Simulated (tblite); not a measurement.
## C$_{4}$H$_{9}$NOSi$_{2}$: saddle-point search

System: C$_{4}$H$_{9}$NOSi$_{2}$.
Method: GFN2-xTB saddle search (eigenvector following) and harmonic vibrations, gas phase (tblite 0.8.0).

The run did not end well.

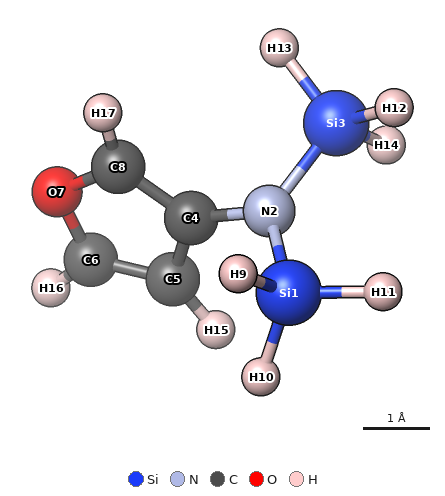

Fig. 1: The input geometry (ball-and-stick view, seen at a tilt; atoms are numbered from 1 in the order of the input). Bond lengths as drawn: C–C 1.36 to 1.42 Å, C–H 1.07 Å, C–N 1.40 Å, C–O 1.34 to 1.35 Å, H–Si 1.46 to 1.47 Å and N–Si 1.74 Å.

### Input
```
{"job": {"xc": "GFN2-xTB", "basis": "xTB", "kind": "saddle"}, "charge": 0, "multiplicity": 1}
Si    -1.611019     1.110474    -1.088613
N     -0.835385     0.039348     0.042894
Si    -1.576271    -1.128537     1.099418
C      0.565998     0.075638     0.080599
C      1.460650    -0.445300    -0.896767
C      2.711310    -0.215384    -0.418227
O      2.661295     0.407224     0.770559
C      1.358397     0.582621     1.067939
H     -1.666478     2.460383    -0.514410
H     -0.823268     1.133544    -2.322639
H     -2.945748     0.569159    -1.320691
H     -2.956517    -0.699884     1.293096
H     -0.823151    -1.126824     2.354036
H     -1.510691    -2.460046     0.483563
H      1.189609    -0.927291    -1.813406
H      3.682379    -0.444716    -0.809385
H      1.118890     1.069592     1.992034
```

The first line tells a small driver script what to run in tblite; the rest is the geometry in Å.

Run on 1 CPU thread, shared host.

Command:
```bash
OMP_NUM_THREADS=1 python <driver script> task.json out
```

### Log
```
step      E/eV     max force
  0    -643.31840   0.0380
  1    -643.32154   0.0354
  2    -643.32309   0.0929
  3    -643.32250   0.0255
  4    -643.32392   0.0314
  5    -643.32547   0.0417
  6    -643.32695   0.0233
  7    -643.32914   0.0632
  8    -643.32824   0.0124
  9    -643.32927   0.0171
 10    -643.33013   0.0313
 11    -643.33156   0.0161
 12    -643.33174   0.0406
 13    -643.33160   0.0110
 14    -643.33166   0.0129
 15    -643.33169   0.0157
 16    -643.33170   0.0122
 17    -643.33186   0.0263
 18    -643.33209   0.0334
 19    -643.33236   0.0320
 20    -643.33165   0.0725
 21    -643.33282   0.0193
 22    -643.33354   0.0242
 23    -643.33429   0.0285
 24    -643.33503   0.0307
 25    -643.33578   0.0314
 26    -643.33670   0.0245
 27    -643.33796   0.0394
 28    -643.33937   0.0505
 29    -643.34094   0.0516
 30    -643.34220   0.0373
 31    -643.34453   0.0442
 32    -643.34644   0.0731
 33    -643.34727   0.0957
 34    -643.34922   0.0590
 35    -643.35246   0.1514
 36    -643.35086   0.0230
 37    -643.35296   0.0265
 38    -643.35522   0.0437
 39    -643.35762   0.0415
 40    -643.36094   0.0574
 41    -643.36414   0.0415
 42    -643.36751   0.0832
 43    -643.36595   0.0209
 44    -643.36831   0.0328
 45    -643.37064   0.0408
 46    -643.37277   0.0286
 47    -643.37552   0.0583
 48    -643.37384   0.0171
 49    -643.37526   0.0204
 50    -643.37660   0.0243
 51    -643.37780   0.0184
 52    -643.37941   0.0352
 53    -643.38094   0.0442
 54    -643.38265   0.0472
 55    -643.38447   0.0482
 56    -643.38612   0.0340
 57    -643.38814   0.0734
 58    -643.38707   0.0284
 59    -643.38825   0.0360
 60    -643.38963   0.0318
 61    -643.39151   0.0379
 62    -643.39300   0.0544
 63    -643.39412   0.0608
 64    -643.39476   0.0920
 65    -643.39664   0.0333
 66    -643.40057   0.0641
 67    -643.39744   0.0250
 68    -643.39989   0.0269
 69    -643.40208   0.0394
 70    -643.40388   0.0489
lowest wavenumbers (cm-1): -17.2 62.3 122.3 136.2 187.0 214.1
```

### Trajectory as extended XYZ (Å, eV, eV/Å), 12 frames, from step=0 to step=70
```
17
Properties=species:S:1:pos:R:3:forces:R:3 step=0 energy=-643.31840
Si   -1.6110    1.1105   -1.0886    0.0130  -0.0070   0.0020
N    -0.8354    0.0393    0.0429   -0.0110  -0.0020   0.0020
Si   -1.5763   -1.1285    1.0994    0.0020   0.0050   0.0000
C     0.5660    0.0756    0.0806   -0.0120  -0.0090  -0.0150
C     1.4606   -0.4453   -0.8968    0.0200  -0.0120   0.0020
C     2.7113   -0.2154   -0.4182   -0.0270   0.0130   0.0020
O     2.6613    0.4072    0.7706    0.0140  -0.0080  -0.0130
C     1.3584    0.5826    1.0679    0.0040   0.0230   0.0300
H    -1.6665    2.4604   -0.5144    0.0050  -0.0030  -0.0050
H    -0.8233    1.1335   -2.3226    0.0060  -0.0060   0.0030
H    -2.9457    0.5692   -1.3207   -0.0060   0.0040   0.0100
H    -2.9565   -0.6999    1.2931   -0.0120   0.0000  -0.0140
H    -0.8232   -1.1268    2.3540   -0.0120  -0.0040   0.0080
H    -1.5107   -2.4600    0.4836   -0.0070  -0.0020   0.0090
H     1.1896   -0.9273   -1.8134    0.0020   0.0080   0.0010
H     3.6824   -0.4447   -0.8094    0.0140   0.0120  -0.0160
H     1.1189    1.0696    1.9920    0.0060  -0.0120  -0.0060
17
Properties=species:S:1:pos:R:3:forces:R:3 step=6 energy=-643.32695
Si   -1.5971    1.0852   -1.0992   -0.0010   0.0010  -0.0010
N    -0.8273    0.0152    0.0394   -0.0010  -0.0050   0.0040
Si   -1.5983   -1.0740    1.1571   -0.0010  -0.0040   0.0070
C     0.5732    0.0398    0.0759    0.0100   0.0020   0.0040
C     1.4592   -0.3869   -0.9549   -0.0030   0.0060   0.0090
C     2.7144   -0.1888   -0.4751   -0.0030   0.0070   0.0130
O     2.6774    0.3237    0.7656    0.0000  -0.0120  -0.0200
C     1.3768    0.4629    1.0951   -0.0090  -0.0080  -0.0100
H    -1.7359    2.4191   -0.5014    0.0040  -0.0030  -0.0040
H    -0.7508    1.1663   -2.2900   -0.0030  -0.0030   0.0000
H    -2.9001    0.5023   -1.4038    0.0020   0.0030   0.0030
H    -3.0098   -0.7045    1.1724    0.0130  -0.0080  -0.0040
H    -0.9847   -0.9153    2.4779   -0.0140   0.0050  -0.0150
H    -1.4082   -2.4529    0.6883    0.0030   0.0170   0.0120
H     1.1799   -0.7886   -1.9074    0.0030   0.0110   0.0120
H     3.6815   -0.3685   -0.9020   -0.0030   0.0040   0.0020
H     1.1499    0.8650    2.0621    0.0030  -0.0130  -0.0140
17
Properties=species:S:1:pos:R:3:forces:R:3 step=12 energy=-643.33174
Si   -1.5909    1.0583   -1.1228   -0.0100   0.0160  -0.0200
N    -0.8254    0.0065    0.0368    0.0000   0.0030  -0.0020
Si   -1.6054   -1.0555    1.1755    0.0010   0.0010  -0.0010
C     0.5738    0.0330    0.0782    0.0070  -0.0010   0.0010
C     1.4648   -0.3200   -0.9763   -0.0040   0.0040   0.0050
C     2.7181   -0.1505   -0.4812   -0.0020   0.0040   0.0080
O     2.6766    0.2767    0.7907    0.0000  -0.0060  -0.0110
C     1.3743    0.3890    1.1253   -0.0040  -0.0050  -0.0060
H    -1.6316    2.4262   -0.5861    0.0050  -0.0340  -0.0160
H    -0.8072    1.0428   -2.3610   -0.0250  -0.0010   0.0320
H    -2.9336    0.5238   -1.3346    0.0310   0.0180   0.0060
H    -3.0192   -0.6990    1.1561   -0.0030  -0.0050  -0.0060
H    -1.0250   -0.8553    2.5043   -0.0060   0.0080   0.0040
H    -1.3925   -2.4433    0.7494    0.0080  -0.0010   0.0060
H     1.1914   -0.6595   -1.9540    0.0020   0.0060   0.0070
H     3.6866   -0.2975   -0.9173   -0.0020   0.0020   0.0020
H     1.1453    0.7243    2.1167    0.0020  -0.0080  -0.0090
17
Properties=species:S:1:pos:R:3:forces:R:3 step=19 energy=-643.33236
Si   -1.5825    1.0339   -1.1422   -0.0080   0.0130  -0.0150
N    -0.8268    0.0113    0.0496   -0.0010   0.0000   0.0010
Si   -1.6116   -1.0756    1.1619   -0.0020  -0.0070   0.0080
C     0.5721    0.0464    0.0939    0.0000   0.0000   0.0000
C     1.4691   -0.2855   -0.9620    0.0010   0.0010  -0.0010
C     2.7196   -0.1117   -0.4614    0.0000   0.0010  -0.0010
O     2.6710    0.2994    0.8150   -0.0010  -0.0010   0.0010
C     1.3670    0.3967    1.1471    0.0000  -0.0020   0.0010
H    -1.4681    2.4315   -0.7045    0.0050  -0.0280  -0.0140
H    -0.9050    0.8711   -2.4322   -0.0200  -0.0010   0.0250
H    -2.9732    0.5982   -1.2217    0.0240   0.0150   0.0060
H    -3.0072   -0.6540    1.2255    0.0120  -0.0100  -0.0050
H    -0.9587   -0.9669    2.4679   -0.0130   0.0020  -0.0160
H    -1.4908   -2.4518    0.6626    0.0050   0.0160   0.0100
H     1.2025   -0.6154   -1.9445    0.0000   0.0030  -0.0020
H     3.6904   -0.2451   -0.8966    0.0000   0.0010   0.0000
H     1.1323    0.7174    2.1416   -0.0010  -0.0030   0.0020
17
Properties=species:S:1:pos:R:3:forces:R:3 step=25 energy=-643.33578
Si   -1.5774    1.0373   -1.1411   -0.0100   0.0110  -0.0140
N    -0.8330    0.0227    0.0635   -0.0020  -0.0010   0.0020
Si   -1.6083   -1.1105    1.1348    0.0020  -0.0010   0.0000
C     0.5664    0.0619    0.1070    0.0010   0.0000   0.0010
C     1.4655   -0.2882   -0.9410    0.0000   0.0030   0.0000
C     2.7148   -0.0994   -0.4425    0.0000   0.0020   0.0000
O     2.6627    0.3382    0.8251    0.0000  -0.0020   0.0000
C     1.3582    0.4373    1.1537   -0.0010  -0.0030   0.0010
H    -1.3104    2.4367   -0.7863    0.0030  -0.0280  -0.0140
H    -1.0110    0.7540   -2.4648   -0.0180  -0.0010   0.0230
H    -3.0008    0.7186   -1.1048    0.0250   0.0130   0.0040
H    -3.0019   -0.6907    1.2309    0.0010  -0.0040  -0.0040
H    -0.9326   -1.0510    2.4314   -0.0060   0.0030  -0.0030
H    -1.4998   -2.4675    0.5836    0.0040   0.0040   0.0040
H     1.2008   -0.6390   -1.9168    0.0000   0.0050  -0.0010
H     3.6867   -0.2382   -0.8735    0.0000   0.0030   0.0000
H     1.1199    0.7778    2.1408    0.0000  -0.0050   0.0010
17
Properties=species:S:1:pos:R:3:forces:R:3 step=31 energy=-643.34453
Si   -1.5721    1.0025   -1.1630   -0.0110   0.0150  -0.0200
N    -0.8334    0.0431    0.0894   -0.0010   0.0000  -0.0030
Si   -1.6128   -1.1389    1.1037   -0.0020  -0.0070   0.0090
C     0.5656    0.0874    0.1350    0.0010   0.0000   0.0010
C     1.4695   -0.2412   -0.9156    0.0000   0.0050   0.0000
C     2.7163   -0.0500   -0.4114    0.0000   0.0030   0.0000
O     2.6577    0.3700    0.8617    0.0000  -0.0030   0.0010
C     1.3518    0.4548    1.1886    0.0000  -0.0050   0.0020
H    -1.0779    2.3739   -0.9982   -0.0070  -0.0410  -0.0150
H    -1.2141    0.5082   -2.5002   -0.0180   0.0050   0.0360
H    -3.0108    0.8910   -0.9442    0.0360   0.0100  -0.0030
H    -2.9787   -0.6648    1.3053    0.0130  -0.0070  -0.0030
H    -0.8600   -1.2048    2.3565   -0.0140   0.0030  -0.0160
H    -1.6086   -2.4564    0.4516    0.0020   0.0180   0.0110
H     1.2093   -0.5804   -1.8966    0.0000   0.0090  -0.0020
H     3.6904   -0.1759   -0.8416    0.0000   0.0050   0.0000
H     1.1078    0.7815    2.1791    0.0000  -0.0080   0.0030
17
Properties=species:S:1:pos:R:3:forces:R:3 step=38 energy=-643.35522
Si   -1.5684    0.9707   -1.1865    0.0030  -0.0020  -0.0010
N    -0.8297    0.0482    0.0947   -0.0030  -0.0020   0.0000
Si   -1.6196   -1.1170    1.1217   -0.0030   0.0020  -0.0050
C     0.5680    0.0855    0.1425    0.0220   0.0020   0.0070
C     1.4696   -0.1609   -0.9335   -0.0110   0.0100   0.0220
C     2.7180   -0.0095   -0.4193   -0.0050   0.0110   0.0310
O     2.6631    0.3110    0.8836    0.0020  -0.0150  -0.0410
C     1.3578    0.3707    1.2202   -0.0150  -0.0110  -0.0220
H    -0.9836    2.3120   -1.1281    0.0060  -0.0100  -0.0110
H    -1.3120    0.3760   -2.5046   -0.0090  -0.0080   0.0050
H    -2.9976    0.9652   -0.8992    0.0020   0.0070   0.0040
H    -3.0005   -0.6659    1.2571    0.0060  -0.0020  -0.0040
H    -0.9188   -1.1304    2.4046   -0.0040   0.0020   0.0010
H    -1.5625   -2.4526    0.5124    0.0020   0.0070   0.0050
H     1.2072   -0.4234   -1.9381    0.0060   0.0180   0.0300
H     3.6906   -0.1020   -0.8615   -0.0070   0.0070   0.0080
H     1.1183    0.6225    2.2341    0.0080  -0.0170  -0.0300
17
Properties=species:S:1:pos:R:3:forces:R:3 step=44 energy=-643.36831
Si   -1.5587    0.9091   -1.2276    0.0010  -0.0010  -0.0010
N    -0.8190    0.0411    0.0930   -0.0010  -0.0010   0.0030
Si   -1.6401   -1.0579    1.1695    0.0000  -0.0030   0.0050
C     0.5759    0.0702    0.1447    0.0170   0.0020   0.0090
C     1.4731   -0.0287   -0.9586   -0.0050   0.0060   0.0160
C     2.7245    0.0558   -0.4365   -0.0050   0.0060   0.0220
O     2.6775    0.2001    0.8966    0.0000  -0.0070  -0.0320
C     1.3733    0.2119    1.2459   -0.0130  -0.0070  -0.0170
H    -0.9434    2.2371   -1.2534    0.0090  -0.0090  -0.0110
H    -1.3438    0.2325   -2.5134   -0.0120  -0.0100   0.0050
H    -2.9830    0.9541   -0.9201    0.0030   0.0110   0.0060
H    -3.0235   -0.5984    1.2320    0.0070  -0.0070  -0.0050
H    -0.9992   -0.9985    2.4825   -0.0110   0.0040  -0.0110
H    -1.5600   -2.4258    0.6411    0.0040   0.0100   0.0070
H     1.2077   -0.1568   -1.9879    0.0040   0.0120   0.0240
H     3.6941    0.0250   -0.8935   -0.0040   0.0050   0.0050
H     1.1446    0.3293    2.2857    0.0050  -0.0110  -0.0220
17
Properties=species:S:1:pos:R:3:forces:R:3 step=50 energy=-643.37660
Si   -1.5533    0.8712   -1.2528    0.0000  -0.0010   0.0000
N    -0.8122    0.0319    0.0872   -0.0020  -0.0020   0.0040
Si   -1.6524   -1.0067    1.2097    0.0030  -0.0010   0.0010
C     0.5808    0.0530    0.1394    0.0130   0.0010   0.0070
C     1.4743    0.0623   -0.9718   -0.0040   0.0050   0.0120
C     2.7282    0.0941   -0.4502   -0.0040   0.0030   0.0170
O     2.6879    0.1062    0.8901    0.0000  -0.0040  -0.0240
C     1.3846    0.0840    1.2451   -0.0100  -0.0050  -0.0130
H    -0.9517    2.2048   -1.3033    0.0110  -0.0070  -0.0120
H    -1.3272    0.1670   -2.5216   -0.0130  -0.0100   0.0040
H    -2.9796    0.9111   -0.9555    0.0030   0.0150   0.0070
H    -3.0430   -0.5671    1.1951    0.0000  -0.0090  -0.0090
H    -1.0761   -0.8528    2.5449   -0.0100   0.0080  -0.0040
H    -1.5274   -2.4018    0.7720    0.0110   0.0050   0.0070
H     1.2069    0.0356   -2.0080    0.0030   0.0100   0.0180
H     3.6953    0.1078   -0.9132   -0.0030   0.0040   0.0040
H     1.1649    0.0993    2.2928    0.0030  -0.0100  -0.0180
17
Properties=species:S:1:pos:R:3:forces:R:3 step=57 energy=-643.38814
Si   -1.5568    0.8514   -1.2742   -0.0050   0.0100  -0.0120
N    -0.8078    0.0091    0.0613   -0.0020  -0.0040   0.0010
Si   -1.6531   -0.9225    1.2721   -0.0190  -0.0250   0.0320
C     0.5831    0.0174    0.1128    0.0030   0.0000   0.0020
C     1.4785    0.1478   -0.9895    0.0020   0.0070   0.0020
C     2.7326    0.1027   -0.4693   -0.0030   0.0030   0.0000
O     2.6930   -0.0437    0.8619   -0.0030  -0.0070  -0.0040
C     1.3884   -0.0939    1.2127   -0.0020  -0.0090  -0.0030
H    -1.0801    2.2379   -1.2471    0.0080  -0.0350  -0.0160
H    -1.2110    0.2208   -2.5552   -0.0240  -0.0010   0.0280
H    -2.9945    0.7526   -1.0499    0.0240   0.0250   0.0050
H    -3.0673   -0.5943    1.1110    0.0510  -0.0340  -0.0050
H    -1.2025   -0.5422    2.6159   -0.0360  -0.0010  -0.0580
H    -1.3900   -2.3485    1.0342    0.0090   0.0680   0.0260
H     1.2166    0.2470   -2.0219   -0.0010   0.0140   0.0040
H     3.6994    0.1591   -0.9295   -0.0010   0.0060   0.0010
H     1.1716   -0.2006    2.2548   -0.0010  -0.0160  -0.0020
17
Properties=species:S:1:pos:R:3:forces:R:3 step=63 energy=-643.39412
Si   -1.5701    0.8623   -1.2724   -0.0210   0.0200  -0.0220
N    -0.8060   -0.0126    0.0331   -0.0060  -0.0060   0.0150
Si   -1.6433   -0.8706    1.3039    0.0090  -0.0050   0.0100
C     0.5840   -0.0097    0.0855    0.0130  -0.0030   0.0110
C     1.4874    0.1605   -1.0052    0.0020   0.0060   0.0100
C     2.7378    0.0769   -0.4804   -0.0060   0.0010   0.0110
O     2.6896   -0.1293    0.8430   -0.0040  -0.0050  -0.0240
C     1.3823   -0.1803    1.1838   -0.0120  -0.0070  -0.0140
H    -1.2292    2.2844   -1.1370    0.0090  -0.0560  -0.0220
H    -1.1146    0.3532   -2.5723   -0.0330   0.0000   0.0380
H    -3.0025    0.6204   -1.1265    0.0490   0.0340   0.0050
H    -3.0653   -0.6674    1.0545    0.0090  -0.0240  -0.0110
H    -1.2890   -0.3253    2.6194   -0.0230   0.0070  -0.0320
H    -1.2618   -2.2837    1.2188    0.0150   0.0330   0.0190
H     1.2359    0.3100   -2.0342    0.0020   0.0150   0.0200
H     3.7076    0.1424   -0.9332   -0.0020   0.0060   0.0020
H     1.1571   -0.3312    2.2191    0.0000  -0.0160  -0.0150
17
Properties=species:S:1:pos:R:3:forces:R:3 step=70 energy=-643.40388
Si   -1.5695    0.9259   -1.2345    0.0040  -0.0030   0.0010
N    -0.8143   -0.0145    0.0285   -0.0020   0.0010  -0.0020
Si   -1.6319   -0.9268    1.2709   -0.0210  -0.0160   0.0190
C     0.5762   -0.0050    0.0820    0.0020   0.0000   0.0000
C     1.4793    0.0851   -1.0174   -0.0010   0.0080   0.0020
C     2.7288    0.0374   -0.4865   -0.0010   0.0030   0.0010
O     2.6786   -0.0727    0.8484    0.0000  -0.0070  -0.0030
C     1.3713   -0.0970    1.1906    0.0000  -0.0090  -0.0020
H    -1.1205    2.3145   -1.0998    0.0160  -0.0080  -0.0130
H    -1.2022    0.4050   -2.5557   -0.0130  -0.0140   0.0040
H    -3.0053    0.7901   -1.0250    0.0010   0.0150   0.0100
H    -3.0497   -0.8903    0.9253    0.0420  -0.0170   0.0030
H    -1.4163   -0.3192    2.5909   -0.0210  -0.0040  -0.0350
H    -1.0882   -2.2885    1.2439   -0.0040   0.0460   0.0160
H     1.2243    0.1584   -2.0537   -0.0010   0.0160   0.0030
H     3.6996    0.0681   -0.9409   -0.0010   0.0070   0.0010
H     1.1399   -0.1703    2.2330    0.0010  -0.0180  -0.0040
```

### What the run reported

```json
{"quantity": "outcome", "value": "not converged"}
{"quantity": "total energy", "value": "−643.4039 eV"}
{"quantity": "point group", "value": "C1"}
{"quantity": "wall time", "value": "23 s"}
{"quantity": "peak memory", "value": "0.2 GiB"}
```

### Diagnosis

The run did not converge. At least one of its steps failed, so the values that rest on that step are not results.

Hardware used: one thread of Intel Xeon at 2.6 GHz. The machine was shared with other jobs.
